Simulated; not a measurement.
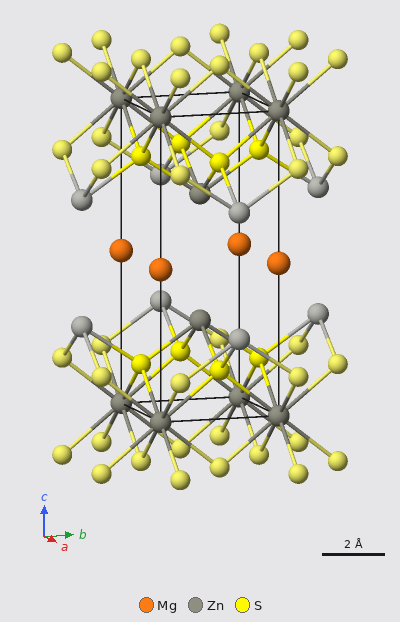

*The input geometry (ball-and-stick view of the cell of the calculation, seen slightly off an axis; neighbours outside the cell are drawn fainter). An atom can appear more than once, as a periodic image.*

## Single-point calculation, with input and output: MgZn$_{3}$S$_{4}$

System: MgZn$_{3}$S$_{4}$ (P4/mmm, 8 atoms in the cell).
Method: DFT PBE, scalar-relativistic, plane waves, PAW, no spin polarisation.

The structure was made by swapping elements on the sites of another compound; it need not be a known phase. It belongs to a series of runs on one base structure; here: RbZn4As3 type (P4/mmm, No. 123). Figures and captions count atoms from 1; the log counts them from 0 in places.

Input file
```yaml
crystal:
  lattice:
    - [4.078226703, 0.0, 0.0]
    - [0.0, 4.078226703, 0.0]
    - [0.0, 0.0, 10.1237084694]
  atoms:
    - { symbol: Mg, position: [0.0, 0.0, 0.5] }
    - { symbol: Zn, position: [0.5, 0.5, 0.29233] }
    - { symbol: Zn, position: [0.5, 0.5, 0.70767] }
    - { symbol: Zn, position: [0.0, 0.0, 0.0] }
    - { symbol: S, position: [0.0, 0.5, 0.15912] }
    - { symbol: S, position: [0.5, 0.0, 0.15912] }
    - { symbol: S, position: [0.0, 0.5, 0.84088] }
    - { symbol: S, position: [0.5, 0.0, 0.84088] }
basis:
  ecutwfc: 420
kpoints:
  mp_grid: { grid: [4, 4, 2] }
hamiltonian:
  xc: pbe
scf:
  occupations: { method: gaussian, width: 0.1 }
  lower_state_search: "off"
output:
  forces: true
  stress: true
  eigenvalues: true
```

Run on 1 thread of Arm Neoverse V1, 24 GiB of memory available, shared host.

Launch command:
```bash
dft run input.yaml --threads 1 --pin off --max-ram 2560MiB --backend cpu --events-out ev --progress --plain --runs-dir out
```

Log
```
Engine: dft, aarch64-unknown-linux-gnu
Pseudopotentials: kind: paw
Pseudopotential: Mg, paw, valence charge 10, recommended cutoff 420 eV (normal), Mg.paw
Pseudopotential: Zn, paw, valence charge 12, recommended cutoff 420 eV (normal), Zn.paw
Pseudopotential: S, paw, valence charge 6, recommended cutoff 420 eV (normal), S.paw
Functional definition: PBE
  parameter kappa = 0.804
  parameter beta = 0.06672455060314922
  exchange = pbe_x(kappa = kappa, mu = beta*pi^2/3)
  correlation = pbe_c(beta = beta)
Crystal: 8 atoms, lattice volume = 168.377 Å³
Basis set: ecut = 420 eV, 3281 PW (Γ), exchange–correlation on 60×60×144 points (8 copies of the dense FFT grid, shifted against one another)
Bands: 43, of which v1, the nominal top of the filled ones, is band 35 counted from 1 (34 counted from 0)
Symmetry: 16 space group operations
Space group: P4/mmm (ITA 123), of the structure as read, at distance tolerance 5.5e-5 Å
k-points: 12 of 32
Non-local potential: Mg, projectors of the file, l = 0: 3, l = 1: 2, l = 2: 1
Non-local potential: Zn, projectors of the file, l = 0: 2, l = 1: 2, l = 2: 3, l = 3: 1
Non-local potential: S, projectors of the file, l = 0: 2, l = 1: 2, l = 2: 2
PAW form: soft (Blöchl's): semilocal exchange-correlation on the pseudo side does not see the compensation charge
PAW one-centre angular grid: Mg, 110 points (default); XC on 64 Gauss nodes
PAW one-centre angular grid: Zn, 590 points (default); XC on 64 Gauss nodes
PAW one-centre angular grid: S, 110 points (default); XC on 64 Gauss nodes
Initial density: superposition of atomic densities (neutral atoms: chi_scale 0, normalization atom), corrected by the library's trained network
Initial wavefunctions: pseudopotential atomic-orbital guess
Functional: x = pbe(κ = 0.804, μ = 0.2195149727645171), c = pbe(β = 0.06672455060314922)
SCF iter   1: F=—  HF=-15487.055842 eV  |F-HF|=—  |Δ(HF+E_count)|=         —  Δρ=3.98e-3  dr2=3.65e-2  ethr=1.77e-3  ⟨swp⟩=8.1  Hψ=2381  notcnv=0  defer=1
preconditioner: auto → Resta (q_TF=auto, 2.357 Å⁻¹)  ε∞=7.5  [insulator: Δε(μ)=0.122 eV  Ē_g=8.868 eV  σ=0.100 eV  W_gap=0.56  n_scr=38 (ndim 8)  ℏωp=22.5 eV  f_vac=0.006  D(μ)=4.47/eV (n_scr^D=30)  ε∞_Penn≈7.5]
SCF iter   2: F=—  HF=-15487.050408 eV  |F-HF|=—  |Δ(HF+E_count)|=   5.43e-3  Δρ=2.14e-3  dr2=1.12e-2  ethr=5.21e-5  ⟨swp⟩=1.1  Hψ=613  notcnv=0  defer=3
SCF iter   3: F=—  HF=-15487.049428 eV  |F-HF|=—  |Δ(HF+E_count)|=   9.80e-4  Δρ=1.11e-3  dr2=1.46e-3  ethr=1.60e-5  ⟨swp⟩=2.0  Hψ=824  notcnv=0  defer=1
automatic band count: iteration 3 solves 42 bands in place of 43: the levels show a gap, and the empty bands left out lie too high to hold charge; the band table lists the bands solved (type scf.n_extra_bands for more)
SCF iter   4: F=—  HF=-15487.048786 eV  |F-HF|=—  |Δ(HF+E_count)|=   6.42e-4  Δρ=3.50e-4  dr2=2.73e-4  ethr=2.09e-6  ⟨swp⟩=2.0  Hψ=806  notcnv=0  defer=1
SCF iter   5: F=—  HF=-15487.048821 eV  |F-HF|=—  |Δ(HF+E_count)|=   3.51e-5  Δρ=1.07e-4  dr2=2.59e-5  ethr=3.90e-7  ⟨swp⟩=2.0  Hψ=815  notcnv=0  defer=1
SCF iter   6: F=—  HF=-15487.048921 eV  |F-HF|=—  |Δ(HF+E_count)|=   1.00e-4  Δρ=4.33e-5  dr2=5.77e-6  ethr=3.70e-8  ⟨swp⟩=2.0  Hψ=882  notcnv=0  defer=1
SCF iter   7: F=—  HF=-15487.048927 eV  |F-HF|=—  |Δ(HF+E_count)|=   5.53e-6  Δρ=4.89e-5  dr2=2.35e-6  ethr=8.25e-9  ⟨swp⟩=2.0  Hψ=851  notcnv=0  defer=1
SCF iter   8: F=—  HF=-15487.048926 eV  |F-HF|=—  |Δ(HF+E_count)|=   7.31e-7  Δρ=1.14e-5  dr2=2.80e-7  ethr=3.36e-9  ⟨swp⟩=2.0  Hψ=798  notcnv=0  defer=1
SCF iter   9: F=-15487.048926 eV  HF=-15487.048926 eV  |F-HF|=2.53e-8  |Δ(HF+E_count)|=   2.50e-7  Δρ=2.93e-6  dr2=1.83e-8  ethr=1.43e-10  ⟨swp⟩=7.3  Hψ=2019  notcnv=0
SCF 1 converged in 9 iterations: F = -15487.048926 eV  dr2 = 1.83e-8
  greatest PAW one-centre occupation: 1.000 electrons in one spin orbital (limit 2), on the Mg atom at site 0 (counted from 0), in its partial waves of l = 0
SCF converged after 9 iterations
Free energy (F): -15487.048926 eV
Harris-Foulkes:  -15487.048926 eV  (|F-HF|=2.53e-8)
Internal energy: -15487.025001 eV  (E = F + TS)
E sigma→0 (E₀):  -15487.036964 eV
Entropy (-TS):   -0.023926 eV (-2.991 meV/atom)
Fermi energy:    6.376014 eV
--- Per-component energies (eV) ---
  E_band       = -365.526935
  E_kinetic    = 889.692889
  E_local      = -8299.807194  (includes V_loc(G=0)·N_el)
  E_nonlocal   = 2059.555279
  E_hartree    = 3384.760638
  E_xc         = -823.112968
  E_vxc        = -535.404250  (∫ρ·V_xc dr)
  E_paw        = -8182.824129  (= ΣΔE_a)
  E_vpaw       = -1249.085323  (= ΣTr[D̂ρ^β])
  E_aug_tail   = -0.001088  (compensation charges beyond the density's cutoff)
  E_ewald      = -4515.288427
  E_smearing   = -0.023926  (= −TS)
  E_closure    = 0.000000  (closes the sum)
  Σ components = -15487.048926   (vs F -15487.048926, Δ=0.00e0)
--- Forces (eV/Å), atoms counted from 1 ---
  atom   1  Mg    -0.00000000    -0.00000000     0.00000000
  atom   2  Zn     0.00000000     0.00000000     0.24019812
  atom   3  Zn     0.00000000     0.00000000    -0.24019812
  atom   4  Zn    -0.00000000    -0.00000000     0.00000000
  atom   5  S      0.00000000     0.00000000     0.45254908
  atom   6  S      0.00000000     0.00000000     0.45254908
  atom   7  S      0.00000000     0.00000000    -0.45254908
  atom   8  S      0.00000000     0.00000000    -0.45254908
  max |Σ_I F_I| component: 1.63e-30 eV/Å
--- Stress (GPa, compression-positive) ---
        4.652792       0.000000       0.000000
        0.000000       4.652792       0.000000
        0.000000       0.000000      -2.158635
  P = ⅓ Tr σ = 2.3823 GPa (23.823 kbar)
--- Band table (eV; the first three rows and the last of 12) ---
  k-point 0: bands = ["-70.4017", "-37.1882", "-37.1461", "-37.1461", "-8.6550", "-8.1205", "-5.1460", "-4.6846", "-1.2208", "-1.2208", "-1.1804", "-1.1075", "-1.1075", "-1.0539", "-0.8545", "-0.7732", "-0.7732", "-0.7180", "-0.7138", "-0.6809", "-0.6015", "-0.5808", "-0.2474", "-0.1944", "1.6412", "1.6412", "1.6651", "2.5041", "2.5041", "2.9462", "4.7889", "6.0373", "6.3373", "6.3373", "6.9193", "6.9193", "7.1634", "7.7742", "8.4863", "8.8631", "9.6887", "9.6887"]
  k-point 1: bands = ["-70.4017", "-37.1882", "-37.1461", "-37.1461", "-8.6535", "-8.1229", "-5.1456", "-4.6851", "-1.2237", "-1.2237", "-1.1562", "-1.1022", "-1.1022", "-1.0521", "-0.8660", "-0.7764", "-0.7764", "-0.7172", "-0.7147", "-0.6689", "-0.6038", "-0.5808", "-0.2467", "-0.0358", "0.9910", "1.6492", "1.6492", "2.4929", "2.4929", "4.1762", "4.7957", "5.6385", "6.0212", "6.3483", "6.3483", "6.9137", "6.9137", "7.8119", "8.3618", "10.1911", "10.1911", "10.4334"]
  k-point 2: bands = ["-70.4017", "-37.1882", "-37.1464", "-37.1461", "-8.2522", "-7.7424", "-5.8002", "-5.3855", "-1.1422", "-1.0847", "-1.0800", "-1.0790", "-1.0025", "-0.9117", "-0.8367", "-0.8177", "-0.7499", "-0.7377", "-0.7036", "-0.6626", "-0.5983", "-0.4775", "-0.4608", "-0.0482", "1.6916", "2.0743", "2.0827", "2.8623", "2.8776", "3.2570", "3.6634", "5.0936", "5.1255", "5.1768", "5.6614", "5.7949", "7.4427", "7.6208", "9.1773", "9.7934", "10.0333", "10.2244"]
  k-point 11: bands = ["-70.4017", "-37.1881", "-37.1467", "-37.1467", "-6.7362", "-6.7362", "-6.3874", "-6.3874", "-1.4839", "-1.4041", "-1.0405", "-0.9896", "-0.8218", "-0.8218", "-0.8155", "-0.8154", "-0.7092", "-0.7092", "-0.6779", "-0.6657", "-0.6356", "-0.5013", "-0.4108", "-0.4108", "-0.2216", "-0.1023", "0.6241", "2.1811", "2.1811", "4.1225", "4.1225", "5.6888", "6.5304", "6.7796", "7.1053", "7.6858", "7.8240", "7.8608", "7.8795", "8.0184", "8.0184", "10.5486"]
```

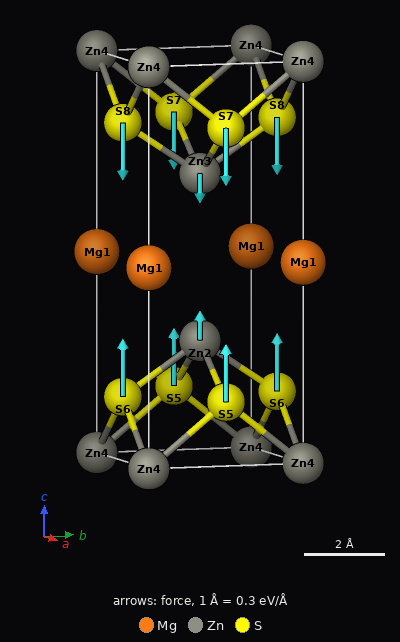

*Forces on the atoms as teal arrows (ball-and-stick view of the cell of the calculation, seen slightly off an axis; atoms are numbered from 1 in the order of the input).*

The largest act on all 4 S atoms (0.45 eV/Å); Zn2, Zn3 (0.24 eV/Å). The geometry is not a stationary point of this energy.

Key numbers

```json
{"quantity": "outcome", "value": "converged"}
{"quantity": "space group (tolerance 0.01 Å)", "value": "P4/mmm (123)"}
{"quantity": "electrons treated", "value": "70"}
{"quantity": "free energy", "value": "−15487.0489 eV"}
{"quantity": "Fermi energy", "value": "6.376 eV"}
{"quantity": "gap on the k-point mesh", "value": "none (metallic)"}
{"quantity": "pressure", "value": "2.38 GPa"}
{"quantity": "largest force (length of the vector)", "value": "0.453 eV/Å"}
{"quantity": "wall time", "value": "6.5 s"}
{"quantity": "peak memory", "value": "0.41 GiB"}
```
